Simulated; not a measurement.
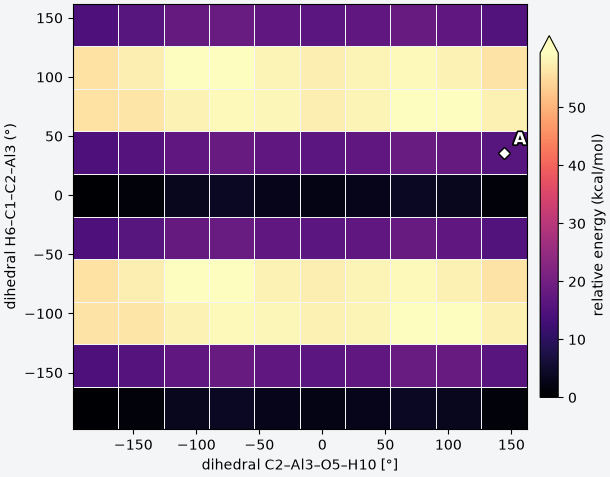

C₂H₅AlO₂, SMILES C=[CH][Al]([OH])[OH]. Coordinates scanned: (1) dihedral C2–Al3–O5–H10; (2) dihedral H6–C1–C2–Al3. Nothing is relaxed (all other coordinates rigid). The scan uses a 10 × 10 grid. Points are written as (first, second). Energies are in kcal/mol, from the lowest grid point. The dihedral twists a double bond; near 90° a spin-restricted reference is unreliable. These are results of an electronic-structure code, RKS r2SCAN-D4/def2-SVP, not measurements.

The picture shows one coloured cell a grid point, one colour for all values above the top of the scale, the point A.

Question: Is A at rest? If not, where is it pushed?

Answer: A, at (144°, 36°), is not a stationary point. The computed force is 0.062 kcal/mol for each degree towards larger values of dihedral C2–Al3–O5–H10 and 0.81 kcal/mol for each degree towards smaller values of dihedral H6–C1–C2–Al3.

Timing: the run behind this (10 atoms in its input) took 12 min of wall time on one thread of Arm Neoverse V1. The host was shared, and the program was a development build.
